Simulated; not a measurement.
```xyz
5

C     2.3458   -2.0674   -0.3245
F    -1.9104    1.4042    1.0964
Na   -0.2905    0.0755    0.5318
O     1.4885   -1.3709   -0.0468
H    -2.6085    1.9773    1.3414
```

Geometry: PBE0-D3(BJ)/pcseg-1.

The calculation used isolated molecule in a Gaussian basis; Kohn-Sham density functional theory, functional PBE0.

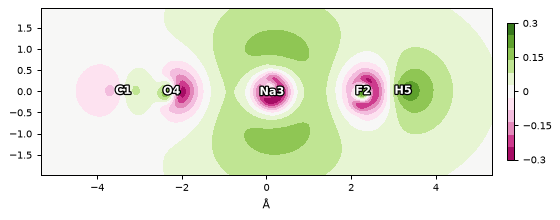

CHFNaO (charge +1). The LUMO on a plane that holds the molecular axis (values in Å⁻³ᐟ²; the overall sign is arbitrary).

Question: Where does this orbital lie, and at what energy?

Answer: By Hirshfeld shares it lies mainly on Na3 (about 75 %), H5 (about 10 %) and F2 (about 10 %); it is of σ type. Its energy is −5.36 eV.

The run behind this (5 atoms in its input) needed 9 s on one thread of Intel Xeon at 2.5 GHz (Skylake/Cascade Lake). The host was shared, and the program was a development build.
